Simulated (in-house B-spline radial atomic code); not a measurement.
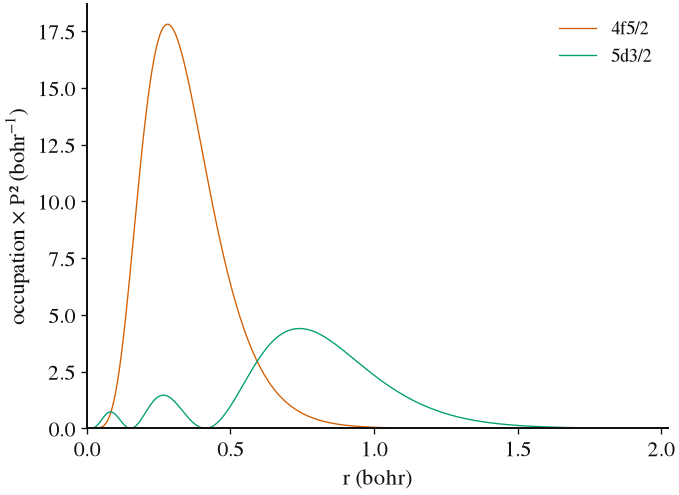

System: the U¹⁸⁺ ion, configuration [Xe] 4f13 5d6 9g1 (open shells shared over both j by 2j + 1). Computed with an in-house B-spline radial code: Dirac-Hartree-Fock, average of configuration, Fermi nucleus, basis-set limit.

The plot shows the radial probability densities P² (large components) of 4f5/2 and 5d3/2, each times its occupation.

Question: Describe it and give its main numbers.

Answer: 4f5/2: outer maximum at 0.281 bohr, ⟨r⟩ = 0.344 bohr, 0 nodes, eigenvalue −813.7 eV; 5d3/2: outer maximum at 0.740 bohr, ⟨r⟩ = 0.779 bohr, 2 nodes, eigenvalue −468.4 eV.

The run behind this took 1.5 s (wall time) on one thread (processor not recorded).
